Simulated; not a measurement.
## Molecular dynamics of C₂H₉FSi (part 1 of 3)

The run: molecular dynamics of C₂H₉FSi. Method and program: RKS PBE0/6-31G*.

It belongs to a series of runs on one base structure; here: dynamics from the highest image of the converged band. Figures and captions count atoms from 1; the log counts them from 0 in places.

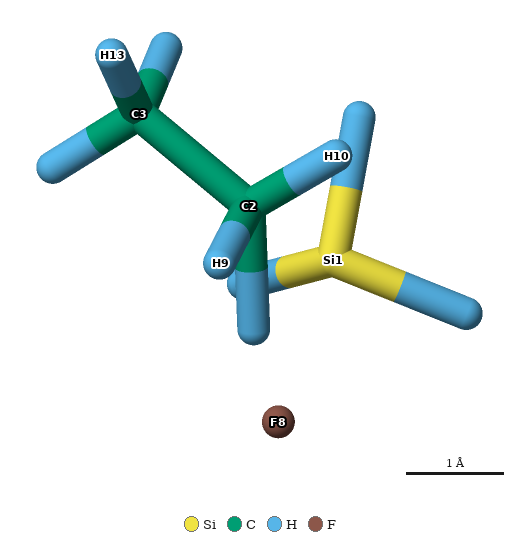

Fig. 1: The starting structure (stick view, seen at a tilt; atoms are numbered from 1 in the order of the input).

### Results in brief

```json
{"quantity": "outcome", "value": "finished"}
{"quantity": "mean temperature over the second half", "value": "1073 K"}
{"quantity": "trajectory", "value": "200 steps, 100 fs"}
{"quantity": "ensemble", "value": "nve"}
{"quantity": "temperature in the input", "value": "300.0 K"}
{"quantity": "time step", "value": "0.5 fs"}
{"quantity": "potential energy (last step)", "value": "−12805.2067 eV"}
{"quantity": "mean-field energy (last step)", "value": "−12805.2067 eV"}
{"quantity": "largest force (length of the vector) (last step)", "value": "2.500 eV/Å"}
{"quantity": "hardware", "value": "2 threads of Intel Xeon (Granite Rapids), 16 GiB of memory available, shared host"}
{"quantity": "wall time", "value": "3.6 min (CPU time 6.8 min)"}
{"quantity": "peak memory", "value": "0.18 GiB"}
```

### Notes

So short a trajectory is not equilibrated.

### Input
```yaml
crystal:
  periodic: [false, false, false]
  atoms:
    - { symbol: Si, position_ang: [-0.545037, 0.381064, 1.304762] }
    - { symbol: C, position_ang: [0.684696, 0.187853, -0.431505] }
    - { symbol: C, position_ang: [0.152311, -1.034224, -1.17502] }
    - { symbol: H, position_ang: [-0.094291, 1.161884, 2.486051] }
    - { symbol: H, position_ang: [-1.996277, 0.111378, 1.139408] }
    - { symbol: H, position_ang: [-0.028901, -0.992991, 1.649199] }
    - { symbol: H, position_ang: [-0.059622, 1.278859, -0.188508] }
    - { symbol: F, position_ang: [-0.781988, 2.053203, 0.364915] }
    - { symbol: H, position_ang: [1.027174, 0.924996, -1.183722] }
    - { symbol: H, position_ang: [1.595318, -0.020837, 0.140278] }
    - { symbol: H, position_ang: [-0.115321, -1.837205, -0.480865] }
    - { symbol: H, position_ang: [-0.740345, -0.783441, -1.757446] }
    - { symbol: H, position_ang: [0.902381, -1.430439, -1.867447] }
basis:
  gaussian: { orbitals: "6-31G*" }
hamiltonian:
  xc: pbe0
md:
  timestep: 0.5
  n_steps: 200
  ensemble: nve
  temperature: 300.0
  initial_velocities: maxwell_boltzmann
  seed: 10983
```

Launch command:
```bash
dft run input.yaml --threads 2 --pin off --max-ram 3072MiB --backend cpu --events-out ev --progress --plain --runs-dir out
```

### Log
```
Engine: dft, x86_64-unknown-linux-gnu
Functional definition: PBE0
  parameter a = 0.25
  parameter kappa = 0.804
  parameter beta = 0.06672455060314922
  exchange = (1 - a)*pbe_x(kappa = kappa, mu = beta*pi^2/3) + a*exact_x
  correlation = pbe_c(beta = beta)
947 factors; integrals over basis functions are off by at most 6.6e-4 eV
mean field evaluation 1: about -12800.0859 eV, gradient 4.4e1 eV
mean field evaluation 2: about -12799.0005 eV, gradient 5.0e1 eV
mean field evaluation 4: about -12804.1399 eV, gradient 2.1e0 eV
mean field evaluation 8: about -12804.1644 eV, gradient 9.3e-2 eV
mean field -12804.16443824 eV, -470.5443641308 hartree, gradient 2.9e-5 eV, S^2 0.000000; 0 other end points of the search recorded, 0 dependent functions left out
the calculation of the forces begins
reference -12804.16446034 eV, -470.5443649429 hartree; 22, 22 occupied and 60, 60 virtual orbitals, 947 factors
md step     0: t =     0.00 fs  T =   300.0 K  F+E_penalty+E_count = -12804.16443824 eV  E_kin = 0.426558 eV  conserved = -12803.73788024 eV  (25 SCF iters)
these checks for a lower state are left out or cut short: starts, cluster_reference, orbital_swaps, neighbouring_geometries, increment
947 factors; integrals over basis functions are off by at most 6.8e-4 eV
mean field evaluation 16: about -12804.1277 eV, gradient 1.1e0 eV
mean field -12804.14967561 eV, -470.5438216143 hartree, gradient 6.0e-5 eV, S^2 0.000000; 0 other end points of the search recorded, 0 dependent functions left out
the calculation of the forces begins
reference -12804.14969771 eV, -470.5438224263 hartree; 22, 22 occupied and 60, 60 virtual orbitals, 947 factors
md step     1: t =     0.50 fs  T =   289.8 K  F+E_penalty+E_count = -12804.14967561 eV  E_kin = 0.412014 eV  conserved = -12803.73766134 eV  (24 SCF iters)
[... from here on the SCF iterations and repeated set-up lines of each step are left out, up to the last step ...]
md step     2: t =     1.00 fs  T =   261.7 K  F+E_penalty+E_count = -12804.10902717 eV  E_kin = 0.372032 eV  conserved = -12803.73699536 eV  (24 SCF iters)
md step     3: t =     1.50 fs  T =   222.9 K  F+E_penalty+E_count = -12804.05301599 eV  E_kin = 0.316943 eV  conserved = -12803.73607277 eV  (24 SCF iters)
md step     4: t =     2.00 fs  T =   183.5 K  F+E_penalty+E_count = -12803.99606057 eV  E_kin = 0.260851 eV  conserved = -12803.73520933 eV  (24 SCF iters)
md step     5: t =     2.50 fs  T =   152.5 K  F+E_penalty+E_count = -12803.95158353 eV  E_kin = 0.216861 eV  conserved = -12803.73472280 eV  (25 SCF iters)
md step     6: t =     3.00 fs  T =   135.3 K  F+E_penalty+E_count = -12803.92718568 eV  E_kin = 0.192424 eV  conserved = -12803.73476182 eV  (24 SCF iters)
md step     7: t =     3.50 fs  T =   131.6 K  F+E_penalty+E_count = -12803.92237368 eV  E_kin = 0.187147 eV  conserved = -12803.73522710 eV  (25 SCF iters)
md step     8: t =     4.00 fs  T =   136.5 K  F+E_penalty+E_count = -12803.92998917 eV  E_kin = 0.194132 eV  conserved = -12803.73585671 eV  (25 SCF iters)
md step     9: t =     4.50 fs  T =   143.3 K  F+E_penalty+E_count = -12803.94013498 eV  E_kin = 0.203744 eV  conserved = -12803.73639119 eV  (25 SCF iters)
md step    10: t =     5.00 fs  T =   146.0 K  F+E_penalty+E_count = -12803.94420711 eV  E_kin = 0.207528 eV  conserved = -12803.73667892 eV  (25 SCF iters)
md step    11: t =     5.50 fs  T =   141.2 K  F+E_penalty+E_count = -12803.93741168 eV  E_kin = 0.200735 eV  conserved = -12803.73667696 eV  (25 SCF iters)
md step    12: t =     6.00 fs  T =   128.8 K  F+E_penalty+E_count = -12803.91960149 eV  E_kin = 0.183193 eV  conserved = -12803.73640831 eV  (25 SCF iters)
md step    13: t =     6.50 fs  T =   111.8 K  F+E_penalty+E_count = -12803.89497166 eV  E_kin = 0.159031 eV  conserved = -12803.73594027 eV  (25 SCF iters)
md step    14: t =     7.00 fs  T =    95.3 K  F+E_penalty+E_count = -12803.87093658 eV  E_kin = 0.135542 eV  conserved = -12803.73539428 eV  (26 SCF iters)
md step    15: t =     7.50 fs  T =    85.2 K  F+E_penalty+E_count = -12803.85611038 eV  E_kin = 0.121161 eV  conserved = -12803.73494889 eV  (23 SCF iters)
md step    16: t =     8.00 fs  T =    86.3 K  F+E_penalty+E_count = -12803.85746068 eV  E_kin = 0.122672 eV  conserved = -12803.73478901 eV  (22 SCF iters)
md step    17: t =     8.50 fs  T =   100.2 K  F+E_penalty+E_count = -12803.87746469 eV  E_kin = 0.142455 eV  conserved = -12803.73500950 eV  (22 SCF iters)
md step    18: t =     9.00 fs  T =   124.6 K  F+E_penalty+E_count = -12803.91268396 eV  E_kin = 0.177134 eV  conserved = -12803.73554972 eV  (22 SCF iters)
md step    19: t =     9.50 fs  T =   153.7 K  F+E_penalty+E_count = -12803.95469540 eV  E_kin = 0.218472 eV  conserved = -12803.73622297 eV  (26 SCF iters)
md step    20: t =    10.00 fs  T =   180.1 K  F+E_penalty+E_count = -12803.99295748 eV  E_kin = 0.256145 eV  conserved = -12803.73681253 eV  (25 SCF iters)
md step    21: t =    10.50 fs  T =   197.6 K  F+E_penalty+E_count = -12804.01818582 eV  E_kin = 0.281028 eV  conserved = -12803.73715816 eV  (24 SCF iters)
md step    22: t =    11.00 fs  T =   202.4 K  F+E_penalty+E_count = -12804.02493273 eV  E_kin = 0.287750 eV  conserved = -12803.73718231 eV  (25 SCF iters)
md step    23: t =    11.50 fs  T =   194.1 K  F+E_penalty+E_count = -12804.01288240 eV  E_kin = 0.276002 eV  conserved = -12803.73688037 eV  (25 SCF iters)
md step    24: t =    12.00 fs  T =   176.2 K  F+E_penalty+E_count = -12803.98691993 eV  E_kin = 0.250601 eV  conserved = -12803.73631893 eV  (25 SCF iters)
md step    25: t =    12.50 fs  T =   155.0 K  F+E_penalty+E_count = -12803.95599024 eV  E_kin = 0.220340 eV  conserved = -12803.73565040 eV  (25 SCF iters)
md step    26: t =    13.00 fs  T =   137.5 K  F+E_penalty+E_count = -12803.93060261 eV  E_kin = 0.195498 eV  conserved = -12803.73510452 eV  (25 SCF iters)
md step    27: t =    13.50 fs  T =   129.6 K  F+E_penalty+E_count = -12803.91923198 eV  E_kin = 0.184324 eV  conserved = -12803.73490829 eV  (22 SCF iters)
md step    28: t =    14.00 fs  T =   133.4 K  F+E_penalty+E_count = -12803.92487734 eV  E_kin = 0.189720 eV  conserved = -12803.73515720 eV  (22 SCF iters)
md step    29: t =    14.50 fs  T =   146.2 K  F+E_penalty+E_count = -12803.94366264 eV  E_kin = 0.207922 eV  conserved = -12803.73574053 eV  (26 SCF iters)
md step    30: t =    15.00 fs  T =   161.8 K  F+E_penalty+E_count = -12803.96651776 eV  E_kin = 0.230115 eV  conserved = -12803.73640238 eV  (25 SCF iters)
md step    31: t =    15.50 fs  T =   173.1 K  F+E_penalty+E_count = -12803.98305505 eV  E_kin = 0.246169 eV  conserved = -12803.73688608 eV  (25 SCF iters)
md step    32: t =    16.00 fs  T =   174.8 K  F+E_penalty+E_count = -12803.98555672 eV  E_kin = 0.248519 eV  conserved = -12803.73703818 eV  (24 SCF iters)
md step    33: t =    16.50 fs  T =   165.0 K  F+E_penalty+E_count = -12803.97146325 eV  E_kin = 0.234637 eV  conserved = -12803.73682660 eV  (24 SCF iters)
md step    34: t =    17.00 fs  T =   146.0 K  F+E_penalty+E_count = -12803.94397458 eV  E_kin = 0.207661 eV  conserved = -12803.73631397 eV  (25 SCF iters)
md step    35: t =    17.50 fs  T =   123.4 K  F+E_penalty+E_count = -12803.91109185 eV  E_kin = 0.175456 eV  conserved = -12803.73563604 eV  (25 SCF iters)
md step    36: t =    18.00 fs  T =   104.4 K  F+E_penalty+E_count = -12803.88343335 eV  E_kin = 0.148445 eV  conserved = -12803.73498805 eV  (25 SCF iters)
md step    37: t =    18.50 fs  T =    96.0 K  F+E_penalty+E_count = -12803.87111638 eV  E_kin = 0.136531 eV  conserved = -12803.73458514 eV  (23 SCF iters)
md step    38: t =    19.00 fs  T =   102.6 K  F+E_penalty+E_count = -12803.88041143 eV  E_kin = 0.145834 eV  conserved = -12803.73457765 eV  (24 SCF iters)
md step    39: t =    19.50 fs  T =   124.1 K  F+E_penalty+E_count = -12803.91145092 eV  E_kin = 0.176479 eV  conserved = -12803.73497158 eV  (25 SCF iters)
md step    40: t =    20.00 fs  T =   156.5 K  F+E_penalty+E_count = -12803.95814552 eV  E_kin = 0.222522 eV  conserved = -12803.73562353 eV  (24 SCF iters)
md step    41: t =    20.50 fs  T =   192.7 K  F+E_penalty+E_count = -12804.01036990 eV  E_kin = 0.274051 eV  conserved = -12803.73631897 eV  (24 SCF iters)
md step    42: t =    21.00 fs  T =   225.3 K  F+E_penalty+E_count = -12804.05727496 eV  E_kin = 0.320406 eV  conserved = -12803.73686855 eV  (24 SCF iters)
md step    43: t =    21.50 fs  T =   248.4 K  F+E_penalty+E_count = -12804.09029405 eV  E_kin = 0.353139 eV  conserved = -12803.73715486 eV  (24 SCF iters)
md step    44: t =    22.00 fs  T =   258.8 K  F+E_penalty+E_count = -12804.10506930 eV  E_kin = 0.367940 eV  conserved = -12803.73712977 eV  (25 SCF iters)
md step    45: t =    22.50 fs  T =   257.0 K  F+E_penalty+E_count = -12804.10227439 eV  E_kin = 0.365479 eV  conserved = -12803.73679501 eV  (24 SCF iters)
md step    46: t =    23.00 fs  T =   247.1 K  F+E_penalty+E_count = -12804.08754462 eV  E_kin = 0.351336 eV  conserved = -12803.73620830 eV  (24 SCF iters)
md step    47: t =    23.50 fs  T =   235.6 K  F+E_penalty+E_count = -12804.07043018 eV  E_kin = 0.334919 eV  conserved = -12803.73551077 eV  (24 SCF iters)
md step    48: t =    24.00 fs  T =   230.1 K  F+E_penalty+E_count = -12804.06204244 eV  E_kin = 0.327112 eV  conserved = -12803.73493039 eV  (24 SCF iters)
md step    49: t =    24.50 fs  T =   236.8 K  F+E_penalty+E_count = -12804.07146984 eV  E_kin = 0.336762 eV  conserved = -12803.73470794 eV  (24 SCF iters)
md step    50: t =    25.00 fs  T =   258.2 K  F+E_penalty+E_count = -12804.10214687 eV  E_kin = 0.367188 eV  conserved = -12803.73495911 eV  (24 SCF iters)
md step    51: t =    25.50 fs  T =   291.6 K  F+E_penalty+E_count = -12804.15018031 eV  E_kin = 0.414596 eV  conserved = -12803.73558465 eV  (24 SCF iters)
md step    52: t =    26.00 fs  T =   330.3 K  F+E_penalty+E_count = -12804.20589708 eV  E_kin = 0.469577 eV  conserved = -12803.73631974 eV  (24 SCF iters)
md step    53: t =    26.50 fs  T =   366.4 K  F+E_penalty+E_count = -12804.25787366 eV  E_kin = 0.520992 eV  conserved = -12803.73688207 eV  (24 SCF iters)
md step    54: t =    27.00 fs  T =   394.0 K  F+E_penalty+E_count = -12804.29729851 eV  E_kin = 0.560208 eV  conserved = -12803.73709095 eV  (24 SCF iters)
md step    55: t =    27.50 fs  T =   410.7 K  F+E_penalty+E_count = -12804.32084689 eV  E_kin = 0.583944 eV  conserved = -12803.73690254 eV  (24 SCF iters)
md step    56: t =    28.00 fs  T =   418.5 K  F+E_penalty+E_count = -12804.33142681 eV  E_kin = 0.595030 eV  conserved = -12803.73639730 eV  (24 SCF iters)
md step    57: t =    28.50 fs  T =   422.8 K  F+E_penalty+E_count = -12804.33691393 eV  E_kin = 0.601154 eV  conserved = -12803.73576002 eV  (24 SCF iters)
md step    58: t =    29.00 fs  T =   430.4 K  F+E_penalty+E_count = -12804.34723082 eV  E_kin = 0.611996 eV  conserved = -12803.73523510 eV  (24 SCF iters)
md step    59: t =    29.50 fs  T =   447.0 K  F+E_penalty+E_count = -12804.37054037 eV  E_kin = 0.635507 eV  conserved = -12803.73503317 eV  (24 SCF iters)
md step    60: t =    30.00 fs  T =   474.6 K  F+E_penalty+E_count = -12804.41002397 eV  E_kin = 0.674805 eV  conserved = -12803.73521944 eV  (24 SCF iters)
md step    61: t =    30.50 fs  T =   511.4 K  F+E_penalty+E_count = -12804.46287057 eV  E_kin = 0.727192 eV  conserved = -12803.73567886 eV  (25 SCF iters)
md step    62: t =    31.00 fs  T =   552.6 K  F+E_penalty+E_count = -12804.52197554 eV  E_kin = 0.785780 eV  conserved = -12803.73619532 eV  (24 SCF iters)
md step    63: t =    31.50 fs  T =   592.6 K  F+E_penalty+E_count = -12804.57919075 eV  E_kin = 0.842609 eV  conserved = -12803.73658164 eV  (24 SCF iters)
md step    64: t =    32.00 fs  T =   627.0 K  F+E_penalty+E_count = -12804.62822497 eV  E_kin = 0.891466 eV  conserved = -12803.73675929 eV  (24 SCF iters)
md step    65: t =    32.50 fs  T =   653.5 K  F+E_penalty+E_count = -12804.66596194 eV  E_kin = 0.929206 eV  conserved = -12803.73675640 eV  (25 SCF iters)
md step    66: t =    33.00 fs  T =   672.0 K  F+E_penalty+E_count = -12804.69216914 eV  E_kin = 0.955518 eV  conserved = -12803.73665151 eV  (24 SCF iters)
md step    67: t =    33.50 fs  T =   683.5 K  F+E_penalty+E_count = -12804.70839276 eV  E_kin = 0.971883 eV  conserved = -12803.73651002 eV  (24 SCF iters)
md step    68: t =    34.00 fs  T =   689.7 K  F+E_penalty+E_count = -12804.71698766 eV  E_kin = 0.980643 eV  conserved = -12803.73634458 eV  (24 SCF iters)
md step    69: t =    34.50 fs  T =   692.6 K  F+E_penalty+E_count = -12804.72087437 eV  E_kin = 0.984753 eV  conserved = -12803.73612113 eV  (24 SCF iters)
md step    70: t =    35.00 fs  T =   694.9 K  F+E_penalty+E_count = -12804.72391595 eV  E_kin = 0.988097 eV  conserved = -12803.73581898 eV  (24 SCF iters)
md step    71: t =    35.50 fs  T =   700.2 K  F+E_penalty+E_count = -12804.73104609 eV  E_kin = 0.995538 eV  conserved = -12803.73550769 eV  (25 SCF iters)
md step    72: t =    36.00 fs  T =   711.6 K  F+E_penalty+E_count = -12804.74709221 eV  E_kin = 1.011733 eV  conserved = -12803.73535878 eV  (24 SCF iters)
md step    73: t =    36.50 fs  T =   730.5 K  F+E_penalty+E_count = -12804.77421223 eV  E_kin = 1.038674 eV  conserved = -12803.73553839 eV  (24 SCF iters)
md step    74: t =    37.00 fs  T =   755.0 K  F+E_penalty+E_count = -12804.80954464 eV  E_kin = 1.073498 eV  conserved = -12803.73604618 eV  (24 SCF iters)
md step    75: t =    37.50 fs  T =   779.7 K  F+E_penalty+E_count = -12804.84534491 eV  E_kin = 1.108684 eV  conserved = -12803.73666076 eV  (24 SCF iters)
md step    76: t =    38.00 fs  T =   798.4 K  F+E_penalty+E_count = -12804.87233157 eV  E_kin = 1.135267 eV  conserved = -12803.73706450 eV  (24 SCF iters)
md step    77: t =    38.50 fs  T =   807.0 K  F+E_penalty+E_count = -12804.88443910 eV  E_kin = 1.147400 eV  conserved = -12803.73703890 eV  (24 SCF iters)
md step    78: t =    39.00 fs  T =   805.6 K  F+E_penalty+E_count = -12804.88210508 eV  E_kin = 1.145520 eV  conserved = -12803.73658532 eV  (24 SCF iters)
md step    79: t =    39.50 fs  T =   799.2 K  F+E_penalty+E_count = -12804.87225626 eV  E_kin = 1.136340 eV  conserved = -12803.73591663 eV  (24 SCF iters)
md step    80: t =    40.00 fs  T =   794.6 K  F+E_penalty+E_count = -12804.86509578 eV  E_kin = 1.129755 eV  conserved = -12803.73534056 eV  (24 SCF iters)
md step    81: t =    40.50 fs  T =   797.8 K  F+E_penalty+E_count = -12804.86943474 eV  E_kin = 1.134335 eV  conserved = -12803.73509979 eV  (24 SCF iters)
md step    82: t =    41.00 fs  T =   811.4 K  F+E_penalty+E_count = -12804.88899959 eV  E_kin = 1.153749 eV  conserved = -12803.73525082 eV  (24 SCF iters)
md step    83: t =    41.50 fs  T =   834.0 K  F+E_penalty+E_count = -12804.92151692 eV  E_kin = 1.185855 eV  conserved = -12803.73566150 eV  (24 SCF iters)
md step    84: t =    42.00 fs  T =   861.2 K  F+E_penalty+E_count = -12804.96062938 eV  E_kin = 1.224508 eV  conserved = -12803.73612098 eV  (24 SCF iters)
md step    85: t =    42.50 fs  T =   888.0 K  F+E_penalty+E_count = -12804.99907064 eV  E_kin = 1.262606 eV  conserved = -12803.73646501 eV  (24 SCF iters)
md step    86: t =    43.00 fs  T =   910.5 K  F+E_penalty+E_count = -12805.03123151 eV  E_kin = 1.294595 eV  conserved = -12803.73663699 eV  (24 SCF iters)
md step    87: t =    43.50 fs  T =   926.6 K  F+E_penalty+E_count = -12805.05415814 eV  E_kin = 1.317488 eV  conserved = -12803.73667048 eV  (24 SCF iters)
md step    88: t =    44.00 fs  T =   935.8 K  F+E_penalty+E_count = -12805.06718052 eV  E_kin = 1.330551 eV  conserved = -12803.73662947 eV  (24 SCF iters)
md step    89: t =    44.50 fs  T =   938.6 K  F+E_penalty+E_count = -12805.07103516 eV  E_kin = 1.334488 eV  conserved = -12803.73654678 eV  (24 SCF iters)
md step    90: t =    45.00 fs  T =   936.1 K  F+E_penalty+E_count = -12805.06739022 eV  E_kin = 1.330994 eV  conserved = -12803.73639594 eV  (24 SCF iters)
md step    91: t =    45.50 fs  T =   930.5 K  F+E_penalty+E_count = -12805.05917567 eV  E_kin = 1.323054 eV  conserved = -12803.73612168 eV  (24 SCF iters)
md step    92: t =    46.00 fs  T =   925.2 K  F+E_penalty+E_count = -12805.05121703 eV  E_kin = 1.315482 eV  conserved = -12803.73573500 eV  (24 SCF iters)
md step    93: t =    46.50 fs  T =   924.5 K  F+E_penalty+E_count = -12805.04984730 eV  E_kin = 1.314461 eV  conserved = -12803.73538629 eV  (24 SCF iters)
md step    94: t =    47.00 fs  T =   932.0 K  F+E_penalty+E_count = -12805.06052279 eV  E_kin = 1.325209 eV  conserved = -12803.73531354 eV  (24 SCF iters)
md step    95: t =    47.50 fs  T =   948.5 K  F+E_penalty+E_count = -12805.08432485 eV  E_kin = 1.348674 eV  conserved = -12803.73565055 eV  (24 SCF iters)
md step    96: t =    48.00 fs  T =   970.4 K  F+E_penalty+E_count = -12805.11609503 eV  E_kin = 1.379822 eV  conserved = -12803.73627341 eV  (24 SCF iters)
md step    97: t =    48.50 fs  T =   991.3 K  F+E_penalty+E_count = -12805.14634259 eV  E_kin = 1.409484 eV  conserved = -12803.73685859 eV  (24 SCF iters)
md step    98: t =    49.00 fs  T =  1005.0 K  F+E_penalty+E_count = -12805.16607424 eV  E_kin = 1.428973 eV  conserved = -12803.73710148 eV  (24 SCF iters)
md step    99: t =    49.50 fs  T =  1008.9 K  F+E_penalty+E_count = -12805.17138528 eV  E_kin = 1.434487 eV  conserved = -12803.73689874 eV  (24 SCF iters)
md step   100: t =    50.00 fs  T =  1004.8 K  F+E_penalty+E_count = -12805.16509295 eV  E_kin = 1.428713 eV  conserved = -12803.73638013 eV  (24 SCF iters)
```
